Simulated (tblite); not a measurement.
Geometry relaxation of C$_{5}$H$_{11}$FOSi

The run: geometry relaxation of C$_{5}$H$_{11}$FOSi. Method and program: GFN2-xTB geometry optimisation, gas phase (tblite 0.8.0).

It belongs to a series of runs on one base structure; here: Si replaced by C.

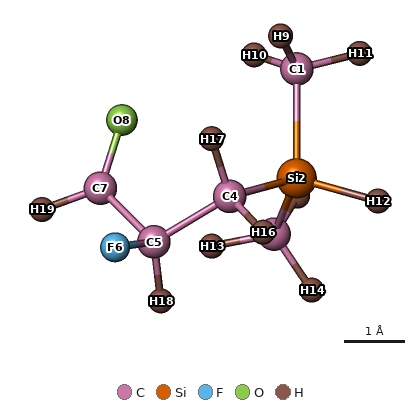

The starting structure (ball-and-stick view, seen at an oblique angle; atoms are numbered from 1 in the order of the input). Bond lengths as drawn: C–C 1.50 to 1.51 Å, C–F 1.40 Å, C–H 1.08 to 1.13 Å, C–O 1.24 Å, C–Si 1.82 to 1.87 Å and H–Si 1.47 Å.

The input
```
{"job": {"kind": "relax", "xc": "GFN2-xTB", "basis": "xTB"}, "charge": 0, "multiplicity": 1}
C     -1.246600     1.639600     0.854800
Si    -0.978600     0.331200    -0.452300
C     -1.487600    -1.313700     0.240500
C      0.738000     0.449700    -1.059500
C      1.666700    -0.685200    -0.715600
F      2.891200    -0.337800    -1.308000
C      1.951500    -0.607700     0.751600
O      1.444300     0.277700     1.450400
H     -0.529800     2.468900     0.672200
H     -1.115200     1.206700     1.889000
H     -2.303200     2.007300     0.728000
H     -1.880300     0.623700    -1.579500
H     -0.724600    -1.886900     0.749200
H     -2.009300    -1.916400    -0.558900
H     -2.302300    -1.099200     1.000300
H      0.697900     0.491600    -2.166000
H      1.216500     1.382300    -0.681600
H      1.352600    -1.682200    -1.032600
H      2.609000    -1.340600     1.210600
```

The first line tells a small driver script what to run in tblite; the rest is the geometry in Å.

Hardware: 1 CPU thread, shared host.

Launched with:
```bash
OMP_NUM_THREADS=1 python <driver script> task.json out
```

What the program printed
```
step      E/eV     max force
  0    -728.56169    3.447
  1    -728.77361    4.509
  2    -728.92005    0.815
  3    -728.96995    0.650
  4    -729.06206    0.601
  5    -729.09386    0.580
  6    -729.12696    0.335
  7    -729.14144    0.287
  8    -729.15296    0.239
  9    -729.16090    0.208
 10    -729.16821    0.191
 11    -729.17416    0.152
 12    -729.17975    0.165
 13    -729.18564    0.208
 14    -729.19247    0.257
 15    -729.20072    0.294
 16    -729.21137    0.322
 17    -729.22407    0.357
 18    -729.23705    0.316
 19    -729.24828    0.243
 20    -729.25648    0.211
 21    -729.26324    0.297
 22    -729.26789    0.520
 23    -729.27411    0.226
 24    -729.27877    0.187
 25    -729.28608    0.231
 26    -729.28969    0.205
 27    -729.29758    0.185
 28    -729.30285    0.255
 29    -729.30736    0.195
 30    -729.31210    0.284
 31    -729.31595    0.140
 32    -729.31966    0.120
 33    -729.32131    0.149
 34    -729.32339    0.132
 35    -729.32469    0.089
 36    -729.32632    0.111
 37    -729.32813    0.134
 38    -729.33021    0.157
 39    -729.33189    0.114
 40    -729.33315    0.098
 41    -729.33431    0.095
 42    -729.33566    0.190
 43    -729.33726    0.194
 44    -729.33902    0.198
 45    -729.34091    0.133
 46    -729.34250    0.118
 47    -729.34450    0.136
 48    -729.34638    0.127
 49    -729.34797    0.137
 50    -729.34911    0.109
 51    -729.35034    0.130
 52    -729.35187    0.139
 53    -729.35426    0.125
 54    -729.35574    0.089
 55    -729.35747    0.096
 56    -729.35927    0.110
 57    -729.36129    0.135
 58    -729.36289    0.082
 59    -729.36389    0.100
 60    -729.36462    0.134
 61    -729.36575    0.128
 62    -729.36851    0.153
 63    -729.37038    0.110
 64    -729.37151    0.086
 65    -729.37242    0.074
 66    -729.37337    0.085
 67    -729.37408    0.072
 68    -729.37454    0.064
 69    -729.37489    0.042
 70    -729.37525    0.055
 71    -729.37574    0.051
 72    -729.37617    0.039
 73    -729.37644    0.040
 74    -729.37662    0.042
 75    -729.37678    0.037
 76    -729.37688    0.021
 77    -729.37696    0.026
 78    -729.37702    0.025
 79    -729.37712    0.025
 80    -729.37724    0.027
 81    -729.37735    0.023
 82    -729.37743    0.038
 83    -729.37750    0.032
 84    -729.37759    0.036
 85    -729.37772    0.034
 86    -729.37783    0.032
 87    -729.37790    0.027
 88    -729.37795    0.026
 89    -729.37799    0.021
 90    -729.37803    0.015
 91    -729.37806    0.011
 92    -729.37808    0.009
```

Trajectory as extended XYZ (Å, eV, eV/Å), 6 of the 93 frames kept, from step=0 to step=92
```
19
Properties=species:S:1:pos:R:3:forces:R:3 step=0 energy=-728.56169
C    -1.2466    1.6396    0.8548   -0.5370   0.5500   0.7120
Si   -0.9786    0.3312   -0.4523   -1.4260   0.3530   0.2080
C    -1.4876   -1.3137    0.2405   -2.1080  -0.9100   0.3020
C     0.7380    0.4497   -1.0595    1.4230   0.3820  -1.5580
C     1.6667   -0.6852   -0.7156    0.3740   1.0800   0.0050
F     2.8912   -0.3378   -1.3080    0.1110  -0.8260  -0.1420
C     1.9515   -0.6077    0.7516   -1.5820   2.0500   2.2750
O     1.4443    0.2777    1.4504    1.2120  -2.1010  -1.2850
H    -0.5298    2.4689    0.6722   -0.7360  -0.4430   0.5330
H    -1.1152    1.2067    1.8890   -0.1370   0.8130  -1.1200
H    -2.3032    2.0073    0.7280    1.1680  -0.1210   0.4930
H    -1.8803    0.6237   -1.5795   -0.0150  -0.0130  -0.1610
H    -0.7246   -1.8869    0.7492   -0.0160  -0.1230  -0.1640
H    -2.0093   -1.9164   -0.5589    0.8080   0.3130   0.9550
H    -2.3023   -1.0992    1.0003    0.9220  -0.3970  -0.7570
H     0.6979    0.4916   -2.1660    0.2450   0.1990   0.4540
H     1.2165    1.3823   -0.6816   -0.2740  -0.6210  -0.4770
H     1.3526   -1.6822   -1.0326    0.1840   0.0680  -0.1890
H     2.6090   -1.3406    1.2106    0.3820  -0.2540  -0.0830
19
Properties=species:S:1:pos:R:3:forces:R:3 step=18 energy=-729.23705
C    -1.2898    1.7064    0.8769    0.0450   0.0000   0.0120
Si   -1.0134    0.3770   -0.4582   -0.1890   0.1860   0.1710
C    -1.5150   -1.3323    0.2308    0.1580   0.0870  -0.0740
C     0.7742    0.4926   -1.1499   -0.1620   0.0630  -0.0030
C     1.6661   -0.6100   -0.6565   -0.0010  -0.0820  -0.1170
F     2.9011   -0.5688   -1.2845    0.1900  -0.0800  -0.1120
C     1.9363   -0.6120    0.8246   -0.2050   0.0690   0.1080
O     1.2963   -0.0010    1.6325    0.1590  -0.2520  -0.0850
H    -0.6272    2.5573    0.7418   -0.0350  -0.0230  -0.0100
H    -1.0916    1.2959    1.8633    0.0000   0.0480  -0.0070
H    -2.3097    2.0845    0.8727    0.0620  -0.0910  -0.0380
H    -1.8713    0.6325   -1.6275   -0.0560   0.0500  -0.0740
H    -0.6742   -1.8254    0.7102   -0.0790  -0.0360   0.0850
H    -1.8814   -1.9900   -0.5520    0.0030   0.0040   0.0190
H    -2.3053   -1.2195    0.9688    0.0690  -0.0440  -0.0650
H     0.7542    0.4188   -2.2338   -0.0470   0.0280  -0.1220
H     1.2172    1.4563   -0.9113    0.0430   0.0400   0.0840
H     1.2337   -1.5818   -0.9309    0.0370  -0.1500   0.0480
H     2.7900   -1.2711    1.0755    0.0110   0.1830   0.1810
19
Properties=species:S:1:pos:R:3:forces:R:3 step=37 energy=-729.32813
C    -1.2795    1.7505    0.9100    0.0190  -0.0320  -0.0210
Si   -1.0161    0.4272   -0.4250   -0.0290  -0.0920  -0.0660
C    -1.4729   -1.3139    0.1958   -0.0470  -0.0340   0.0120
C     0.7690    0.4470   -1.1512   -0.0110  -0.0080   0.0070
C     1.6445   -0.6923   -0.6663   -0.0150   0.0240  -0.0410
F     2.8584   -0.7098   -1.3383    0.0240   0.0240   0.0510
C     1.9137   -0.6158    0.8132    0.0500  -0.0180  -0.1230
O     1.0920   -0.2956    1.6216   -0.0160   0.0330   0.0820
H    -0.6909    2.6411    0.7156    0.0080   0.0180   0.0080
H    -1.0112    1.3787    1.8929    0.0290   0.0220   0.0170
H    -2.3234    2.0479    0.9369    0.0070  -0.0060   0.0320
H    -1.8912    0.7540   -1.5784    0.0720  -0.0250   0.0480
H    -0.6688   -1.7620    0.7698   -0.0260  -0.0130   0.0120
H    -1.7193   -1.9876   -0.6199    0.0240   0.0210  -0.0220
H    -2.3376   -1.2731    0.8502   -0.0430   0.0320  -0.0320
H     0.7251    0.3837   -2.2396    0.0050   0.0490   0.0670
H     1.2646    1.3847   -0.8959   -0.0130  -0.0180  -0.0790
H     1.1864   -1.6666   -0.8899   -0.0510   0.0010   0.0320
H     2.9474   -0.8887    1.0909    0.0130   0.0210   0.0170
19
Properties=species:S:1:pos:R:3:forces:R:3 step=55 energy=-729.35747
C    -1.2086    1.7277    0.9404   -0.0130  -0.0200  -0.0090
Si   -1.0117    0.3995   -0.4035    0.0490  -0.0090  -0.0080
C    -1.5486   -1.3387    0.1615   -0.0190   0.0540  -0.0130
C     0.7652    0.4318   -1.1479    0.0010  -0.0370  -0.0260
C     1.6524   -0.6948   -0.6527   -0.0430  -0.0150  -0.0210
F     2.8479   -0.7428   -1.3541   -0.0160   0.0370   0.0800
C     1.9396   -0.5539    0.8140   -0.0010   0.0630  -0.0420
O     1.0900   -0.3451    1.6322    0.0280  -0.0040   0.0610
H    -0.7070    2.6502    0.6601   -0.0180  -0.0190   0.0040
H    -0.8093    1.4103    1.8987    0.0180  -0.0230  -0.0420
H    -2.2609    1.9567    1.0787    0.0050   0.0130   0.0320
H    -1.8687    0.7601   -1.5572    0.0060   0.0160   0.0340
H    -0.8770   -1.7766    0.8957   -0.0320   0.0590  -0.0680
H    -1.6272   -2.0171   -0.6857    0.0240   0.0060   0.0730
H    -2.5315   -1.2763    0.6205    0.0170  -0.0460  -0.0260
H     0.7063    0.3465   -2.2319   -0.0040   0.0090  -0.0160
H     1.2569    1.3812   -0.9304   -0.0260  -0.0400  -0.0130
H     1.1747   -1.6694   -0.8207   -0.0200  -0.0220  -0.0360
H     3.0077   -0.6402    1.0749    0.0440  -0.0240   0.0370
19
Properties=species:S:1:pos:R:3:forces:R:3 step=74 energy=-729.37662
C    -1.1512    1.6953    0.9640    0.0000  -0.0030  -0.0030
Si   -1.0493    0.4163   -0.4349    0.0370   0.0200   0.0060
C    -1.6067   -1.3178    0.1053    0.0170   0.0110  -0.0070
C     0.7308    0.3866   -1.1656    0.0100   0.0000  -0.0020
C     1.6340   -0.7010   -0.6109    0.0030  -0.0080  -0.0100
F     2.8289   -0.7414   -1.3137    0.0070  -0.0040  -0.0170
C     1.9557   -0.5001    0.8435   -0.0100  -0.0110   0.0030
O     1.1332   -0.3895    1.7071    0.0030   0.0150   0.0080
H    -0.7614    2.6569    0.6410   -0.0140  -0.0030   0.0110
H    -0.5826    1.3816    1.8341   -0.0080  -0.0060  -0.0060
H    -2.1799    1.8469    1.2756    0.0060  -0.0030   0.0080
H    -1.8918    0.8618   -1.5638   -0.0090  -0.0040   0.0010
H    -1.0514   -1.6608    0.9726    0.0030   0.0030   0.0080
H    -1.4749   -2.0462   -0.6896   -0.0040  -0.0130  -0.0110
H    -2.6592   -1.3147    0.3699   -0.0030   0.0030   0.0040
H     0.6783    0.2392   -2.2442   -0.0030  -0.0040   0.0010
H     1.2175    1.3489   -1.0046   -0.0020   0.0000  -0.0100
H     1.1790   -1.6919   -0.7441   -0.0150  -0.0010   0.0000
H     3.0412   -0.4607    1.0509   -0.0180   0.0080   0.0150
19
Properties=species:S:1:pos:R:3:forces:R:3 step=92 energy=-729.37808
C    -1.1495    1.6892    0.9745    0.0010   0.0030   0.0020
Si   -1.0380    0.4263   -0.4377   -0.0020   0.0080   0.0030
C    -1.5956   -1.3089    0.0993    0.0040   0.0020   0.0020
C     0.7375    0.3830   -1.1782   -0.0060  -0.0030   0.0030
C     1.6287   -0.7084   -0.6109   -0.0010   0.0010   0.0020
F     2.8254   -0.7686   -1.3090   -0.0010  -0.0020  -0.0020
C     1.9427   -0.4911    0.8430    0.0040   0.0040   0.0000
O     1.1157   -0.3772    1.7019   -0.0030   0.0040   0.0020
H    -0.7857    2.6640    0.6620    0.0000   0.0020  -0.0010
H    -0.5667    1.3760    1.8349    0.0040  -0.0020   0.0020
H    -2.1774    1.8138    1.3000   -0.0050  -0.0040  -0.0030
H    -1.8898    0.8716   -1.5597    0.0060   0.0060  -0.0030
H    -1.0490   -1.6466    0.9743    0.0060  -0.0050   0.0020
H    -1.4550   -2.0403   -0.6915   -0.0060  -0.0060  -0.0040
H    -2.6505   -1.3067    0.3549   -0.0030  -0.0010  -0.0020
H     0.6769    0.2208   -2.2544    0.0020   0.0010   0.0040
H     1.2339    1.3428   -1.0326   -0.0050  -0.0050  -0.0050
H     1.1612   -1.6945   -0.7354    0.0000   0.0000  -0.0010
H     3.0254   -0.4359    1.0571    0.0050  -0.0030   0.0010
```

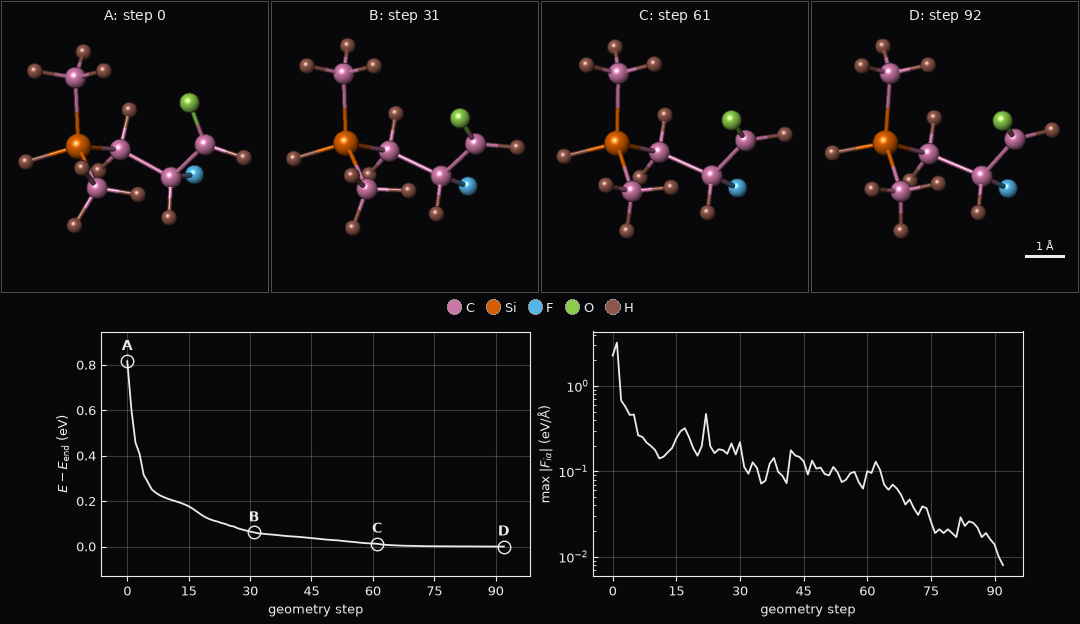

Frames of the relaxation (ball-and-stick view, seen at a tilt) above the curves, on which the letters mark them (steps are counted from 0).

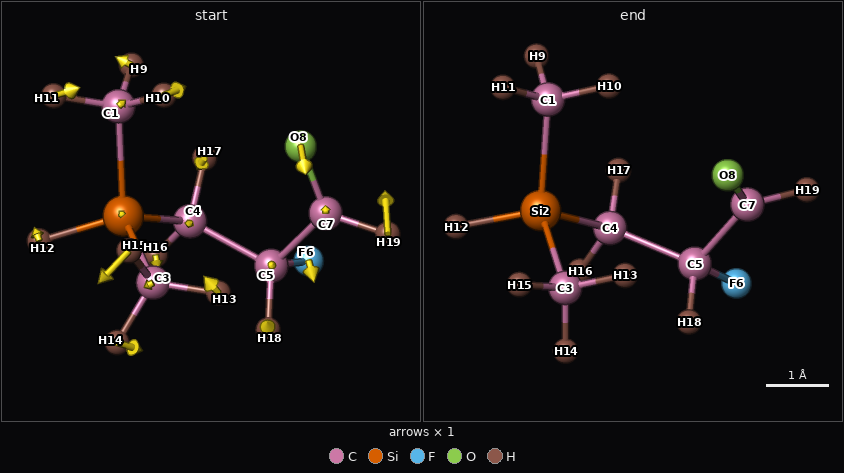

Before (left) and after (right) the relaxation, at one scale (ball-and-stick view, seen at a tilt). The yellow arrows give the displacements, at true length. The energy falls by 0.816 eV in 92 geometry steps. The largest force component goes from 2.3 to 0.008 eV/Å. The largest move after the best rigid fit is that of H19, 1.00 Å. Largest moves by element: H 1.00 Å, O 0.78 Å, F 0.42 Å, C 0.19 Å, Si 0.12 Å. Distances before and after: Si2–C4 1.825 → 1.924 Å, Si2–C3 1.856 → 1.900 Å, C1–H10 1.129 → 1.085 Å, C7–O8 1.237 → 1.198 Å. Among the angles that change: C5–C7–H19 119.6° → 113.5°, C4–C5–H18 116.4° → 110.7°, C4–C5–F6 104.8° → 110.5°. (Atoms are counted from 1 in the order of the input.)

Results in brief

| quantity | value |
| --- | --- |
| outcome | converged |
| total energy | −729.3781 eV |
| wall time | 1.2 s |
| peak memory | 0.18 GiB |

Hardware used: one thread of Arm Neoverse N1. The machine was shared with other jobs.
